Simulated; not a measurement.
# What other settings do to the phonons of Zn2C (model cell, started as cuprite), part 2 of 2

Aim: a phonon run on Zn2C (model cell, started as cuprite) at the usual settings, then tests of other inputs against it.

DFT r2SCAN, scalar-relativistic, plane waves, PAW.

So far, highest frequency on the path or at a solved wavevector (cm⁻¹): step 2 (phonons on a q mesh) 728.

The structure was built from a prototype and need not be the compound's stable phase.

## Step 3: Test: a typed displacement of 0.0005 Å

The change under test: a typed displacement of 0.0005 Å. A short step drowns in force noise and a long one picks up anharmonic terms. Against the base run the input also has finite displacements, to which this key belongs, in place of linear response, in the unit cell.

The input, input.yaml:

```yaml
crystal:
  lattice:
    - [4.4504730746, 0.0, 0.0]
    - [0.0, 4.4504730746, 0.0]
    - [0.0, 0.0, 4.4504730746]
  atoms:
    - { symbol: C, position: [0.0, 0.0, 0.0] }
    - { symbol: C, position: [0.5, 0.5, 0.5] }
    - { symbol: Zn, position: [0.25, 0.25, 0.25] }
    - { symbol: Zn, position: [0.75, 0.75, 0.25] }
    - { symbol: Zn, position: [0.75, 0.25, 0.75] }
    - { symbol: Zn, position: [0.25, 0.75, 0.75] }
kpoints:
  mp_grid: { grid: [6, 6, 6] }
hamiltonian:
  xc: r2scan
scf:
  occupations: { method: fixed }
output:
  eigenvalues: true
phonons:
  method: fd
  dielectric: true
  rigid_motions: translations
  supercell: [1, 1, 1]
  amplitude: 0.0005
```

On the command line:

```
dft run input.yaml --threads 8 --pin off --max-ram 14336MiB --backend cpu --events-out ev --progress --plain --runs-dir out
```

Numbers of over 12 decimals in the logs are rounded to 6 here.

The log of the run:

```text
[...]
Crystal: 6 atoms, lattice volume = 88.149 Å³
Basis set: ecut = 500 eV, 2205 PW (Γ), exchange–correlation on 180×180×180 points (125 copies of the dense FFT grid, shifted against one another)
Bands: 34, of which v1, the nominal top of the filled ones, is band 28 counted from 1 (27 counted from 0)
Symmetry: 48 space group operations
k-points: 20 of 216
[...]
SCF iter   1: F=—  HF=-13802.695908 eV  |F-HF|=—  |Δ(HF+E_count)|=         —  Δρ=1.75e-2  dr2=1.48e-1  dr2_τ=1.78e-1  ethr=1.77e-3  ⟨swp⟩=4.3  Hψ=2618  notcnv=0  defer=71
[...]
SCF iter  10: F=-13802.683176 eV  HF=-13802.683176 eV  |F-HF|=1.09e-11  |Δ(HF+E_count)|=  7.28e-11  Δρ=4.36e-8  dr2=1.45e-12  dr2_τ=3.17e-14  ethr=1.00e-12  ⟨swp⟩=9.9  Hψ=3978  notcnv=0
SCF 1 converged in 10 iterations: F = -13802.683176 eV  dr2 = 1.45e-12
[...]
iter 1 solved again at ethr=1.00e-12 eV; its pass at ethr=3.10e-3 eV (dr2=1.56e-12 eV) is discarded
[...]
SCF iter   2: F=-13802.683176 eV  HF=-13802.683176 eV  |F-HF|=5.46e-12  |Δ(HF+E_count)|=  3.64e-12  Δρ=3.03e-8  dr2=6.20e-13  dr2_τ=1.70e-14  ethr=1.00e-12  ⟨swp⟩=4.7  Hψ=2532  notcnv=0
SCF 2 converged in 2 iterations: F = -13802.683176 eV  dr2 = 6.20e-13
Basis set: ecut = 500 eV, 2205 PW (Γ), exchange–correlation on 144×144×144 points (64 copies of the dense FFT grid, shifted against one another)
k-points: 40 of 216 (irreducible under 8 space group operations, time reversal used)
[...]
SCF iter   1: F=—  HF=-13802.682902 eV  |F-HF|=—  |Δ(HF+E_count)|=         —  Δρ=7.09e-7  dr2=1.92e-10  dr2_τ=8.41e-12  ethr=2.94e-8  ⟨swp⟩=3.6  Hψ=8620  notcnv=0  defer=147
eigensolver tolerance schedule: the retry pair's looser diagonalisation over-reported the residual by 85746.77 of it (diagonalisation noise at 4.32 of the residual, at the tolerance the schedule requests for it); recorded, not acted on — ethr = c·dr2/N_el stays at c = 1.0e-1
[...]
SCF iter   2: F=—  HF=-13802.682899 eV  |F-HF|=—  |Δ(HF+E_count)|=   2.60e-6  Δρ=4.29e-7  dr2=2.11e-10  dr2_τ=1.50e-11  ethr=1.00e-12  ⟨swp⟩=3.1  Hψ=3385  notcnv=0  defer=135
SCF iter   3: F=-13802.682899 eV  HF=-13802.682899 eV  |F-HF|=1.46e-11  |Δ(HF+E_count)|=  4.37e-11  Δρ=3.04e-7  dr2=7.63e-11  dr2_τ=1.57e-12  ethr=1.00e-12  ⟨swp⟩=6.7  Hψ=5165  notcnv=0
SCF 3 converged in 3 iterations: F = -13802.682899 eV  dr2 = 7.63e-11
[...]
Bands: 29, of which v1, the nominal top of the filled ones, is band 28 counted from 1 (27 counted from 0)
k-points: 20
[...]
Eigensolver: Dense (20 Hₖ)
SCF iter   1: F=—  HF=-13802.642328 eV  |F-HF|=—  |Δ(HF+E_count)|=         —  Δρ=1.61e-4  dr2=6.63e-6  dr2_τ=3.49e-6  ethr=1.00e-1
[...]
SCF iter   5: F=-13802.642324 eV  HF=-13802.642324 eV  |F-HF|=4.96e-9  |Δ(HF+E_count)|=   2.18e-7  Δρ=7.95e-6  dr2=3.02e-8  dr2_τ=7.68e-9  ethr=2.82e-10
SCF 1 converged in 5 iterations: F = -13802.642324 eV  dr2 = 3.02e-8
[...]
Symmetry: 4 space group operations
k-points: 52 of 216 (time reversal used)
[...]
SCF iter   9: F=-13802.683174 eV  HF=-13802.683174 eV  |F-HF|=5.46e-12  |Δ(HF+E_count)|=    0.00e0  Δρ=5.90e-9  dr2=2.10e-14  dr2_τ=2.12e-16  ethr=1.00e-12  ⟨swp⟩=4.8  Hψ=6642  notcnv=0
SCF 2 converged in 9 iterations: F = -13802.683174 eV  dr2 = 2.10e-14
[...]
Symmetry: 2 space group operations
k-points: 68 of 216 (time reversal used)
[...]
SCF iter   8: F=-13802.683175 eV  HF=-13802.683175 eV  |F-HF|=3.64e-12  |Δ(HF+E_count)|=    0.00e0  Δρ=4.59e-9  dr2=1.85e-14  dr2_τ=8.63e-16  ethr=1.00e-12  ⟨swp⟩=4.0  Hψ=8298  notcnv=0
SCF 3 converged in 8 iterations: F = -13802.683175 eV  dr2 = 1.85e-14
SCF converged after 2 iterations
Free energy (F): -13802.683176 eV
[...]
Internal energy: -13802.683176 eV  (E = F + TS)
E sigma→0 (E₀):  -13802.683176 eV
Fermi energy:    6.885386 eV
[...]
--- Band table (eV; the first three rows and the last of 20) ---
  k-point 0: bands = [... 24 lower, 5.5555, 6.4585, 6.4585, 6.4585, 7.8585, 7.8585, 9.4361, 15.1540, ... 2 higher]
  k-point 1: bands = [... 24 lower, 5.5935, 5.8142, 6.4771, 6.4771, 8.1410, 9.2000, 10.1287, 13.7800, ... 2 higher]
  k-point 2: bands = [... 24 lower, 5.6852, 5.6852, 6.4868, 6.4868, 8.9532, 11.3435, 11.3477, 11.8677, ... 2 higher]
  k-point 19: bands = [... 24 lower, 4.0197, 4.3311, 4.3311, 4.3311, 11.8277, 11.8277, 11.8277, 14.0088, ... 2 higher]
--- Phonons: 2 displaced members + reference (amplitude 0.0005 Å, Σ member SCF iterations 17) ---
  symmetry images taken by strict's conditions (phonons.symmetry_images: auto; settled by no image being taken that strict refuses)
  ASR residual: 9.170e-4 → 0.000e0 eV/Å²; symmetrization residual: 1.188e-5 eV/Å²
  largest component of a force at the reference: 9.3e-18 eV/Å
  ASR residual per site (eV/Å²): 9.17e-4 9.17e-4 7.44e-5 7.44e-5 7.44e-5 7.44e-5
[...]
Unit cell's response to a homogeneous field: 3 representative field directions (Σ response iterations 12)
  ε∞ (high-frequency dielectric tensor):
        9.902661    -0.000000     0.000000
       -0.000000     9.902661     0.000000
        0.000000     0.000000     9.902661
  ε⁰ (static dielectric tensor: ions relaxed, cell fixed):
       12.706677     0.000000    -0.000000
        0.000000    12.706677    -0.000000
       -0.000000    -0.000000    12.706677
  ε⁰ − ε∞ (ionic part):
        2.804017     0.000000    -0.000000
        0.000000     2.804017    -0.000000
       -0.000000    -0.000000     2.804017
[...]
Born effective charges Z* (e; rows j = field, columns β = displacement):
    site 0:
        -2.74197    0.00000    0.00000
         0.00000   -2.74197    0.00000
        -0.00000    0.00000   -2.74197
    site 1:
        -2.74197    0.00000   -0.00000
         0.00000   -2.74197    0.00000
        -0.00000    0.00000   -2.74197
    site 2:
         1.37099    0.51763    0.51763
         0.51763    1.37099    0.51763
         0.51763    0.51763    1.37099
    site 3:
         1.37099    0.51763   -0.51763
         0.51763    1.37099   -0.51763
        -0.51763   -0.51763    1.37099
    site 4:
         1.37099   -0.51763    0.51763
        -0.51763    1.37099   -0.51763
         0.51763   -0.51763    1.37099
    site 5:
         1.37099   -0.51763   -0.51763
        -0.51763    1.37099    0.51763
        -0.51763    0.51763    1.37099
  Z* charge neutrality: 4.681e-3 e pre-enforcement
  solved inside a basis spanned on the 6×6×6 k-mesh, on 8×8×8 k-points transformed towards the longest dipole: ε∞ is read to err by 3.5e-2, Z* by 1.4e-2 e; Z* is corrected for what the basis lacks
  optical modes at Γ without the LO–TO term, one row a degenerate level:
      ω (cm⁻¹)  modes    IR ((D/Å)²/amu)
         84.41      3             0.0000
        148.59      3             3.1081
        169.29      2             0.0000
        332.94      1             0.0000
        603.59      3             0.0000
        673.22      3            93.7684
  optical modes at Γ + LO–TO along q̂ = [1.0000, 0.0000, 0.0000]:
      ω (cm⁻¹)  modes    IR ((D/Å)²/amu)
         84.41      3             0.0000
        148.59      2             2.0721
        155.65      1             0.7460
        169.29      2             0.0000
        332.94      1             0.0000
        603.59      3             0.0000
        673.22      2            62.5123
[...]
optical modes at Γ + LO–TO along q̂ = [0.0000, 1.0000, 0.0000]:
      ω (cm⁻¹)  modes    IR ((D/Å)²/amu)
[...]
332.94      1             0.0000
        603.59      3             0.0000
        673.22      2            62.5123
        727.99      1            31.5462
  optical modes at Γ + LO–TO along q̂ = [0.0000, 0.0000, 1.0000]:
      ω (cm⁻¹)  modes    IR ((D/Å)²/amu)
         84.41      3             0.0000
        148.59      2             2.0721
        155.65      1             0.7460
        169.29      2             0.0000
        332.94      1             0.0000
        603.59      3             0.0000
        673.22      2            62.5123
        727.99      1            31.5462
[...]
```

Run time: 50 s. Hardware: 8 threads of Arm Neoverse V1, shared host; peak memory 1.5 GiB.

This step gave:

* sum-rule residual before enforcement: 9.17e-4 eV/Å²
* miss of the charge sum rule: 0.004681 e
* estimated error of the dielectric tensor: 0.03474

Without the LO-TO term. Patterns of degenerate modes are one choice out of their space. Modes at Γ, with each element's share of the kinetic energy:

```
mode  frequency (cm⁻¹)  symmetry  C %  Zn %
   1               0.0  acoustic    8    92
   2               0.0  acoustic    8    92
   3               0.0  acoustic    8    92
   4              84.4       T2u    0   100
   5              84.4       T2u    0   100
   6              84.4       T2u    0   100
   7             148.6       T1u   10    90
   8             148.6       T1u   10    90
   9             148.6       T1u   10    90
  10             169.3        Eu    0   100
  11             169.3        Eu    0   100
  12             332.9       A2u    0   100
  13             603.6       T2g  100     0
  14             603.6       T2g  100     0
  15             603.6       T2g  100     0
  16             673.2       T1u   82    18
  17             673.2       T1u   82    18
  18             673.2       T1u   82    18
```

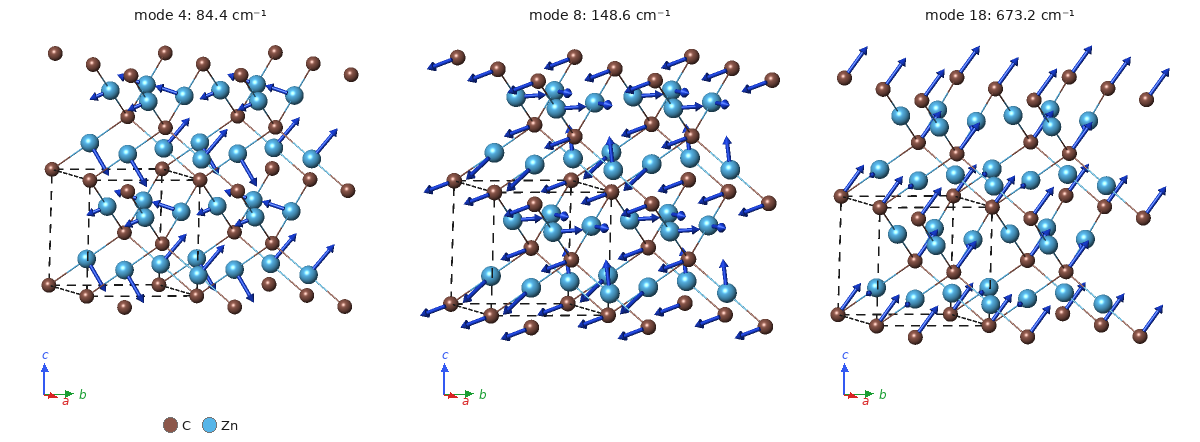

Displacement patterns of modes 4, 8 and 18 at Γ; arrows are exaggerated. Bonds to atoms that aren't drawn are left out. 2×2×2 cells are drawn. Some periodic images of atoms are drawn too.

With finite displacements and a typed displacement of 0.0005 Å in place of linear response, the modes at Γ move by less than 0.1 cm⁻¹.

## Step 4: Test: Raman by displacements

The change under test: Raman by displacements. Against the base run the input also has a cap on SCF iterations.

Edit input.yaml of step 3 so:

```diff
@@ -18,2 +18,3 @@
   occupations: { method: fixed }
+  max_iter: 60
 output:
@@ -25,2 +26,2 @@
   supercell: [1, 1, 1]
-  amplitude: 0.0005
+  raman: true
```

The log of the run:

```text
Error: invalid value for `phonons.raman`: set with method: fd — Raman tensors are formed of the response to a field inside a basis, which finite displacements do not solve; remove raman or use method: dfpt
```

It took 0.01 s on 8 threads; peak memory 0.19 GiB.

The program refused the input before any cycle.

The program's message: “Error: invalid value for `phonons.raman`: set with method: fd — Raman tensors are formed of the response to a field inside a basis, which finite displacements do not solve; remove raman or use method: …”

The fault put into the input: Raman tensors asked of finite displacements.

## Step 5: What came out

```
highest optical mode at the zone centre (no LO-TO term), base                             : 673 cm⁻¹
lowest optical zone-centre mode, base                                                     : 84.4 cm⁻¹
highest optical mode at the zone centre (no LO-TO term), a typed displacement of 0.0005 Å : 673 cm⁻¹
lowest optical zone-centre mode, a typed displacement of 0.0005 Å                         : 84.4 cm⁻¹
```

What this shows: With finite displacements and a typed displacement of 0.0005 Å in place of linear response, the modes at Γ move by less than 0.1 cm⁻¹. With Raman by displacements the run was refused at the start: Raman tensors asked of finite displacements. With the field response the log warns that the k mesh is coarse for the force constants too, so the frequencies may not be converged. The q mesh stands for a supercell only 8.9 Å across, so branches between the solved wavevectors are rough. The program warns that the interpolation holds no quadrupole term, so branches close to Γ can be off in this crystal. The starting cell was built on a prototype and not taken from a measurement, so the phase need not exist. These are harmonic frequencies at zero temperature: anharmonic shifts, linewidths and thermal expansion are left out.

[Logs are printed without paths, hosts, clocks, repeated set-up lines and the standing remarks that a program may print on its own settings, such as how far it seeks lower states.]

[Hosts, paths, dates, database ids (printed as entryN), source tags and the programs' standing remarks are cut or masked in the printed files.]
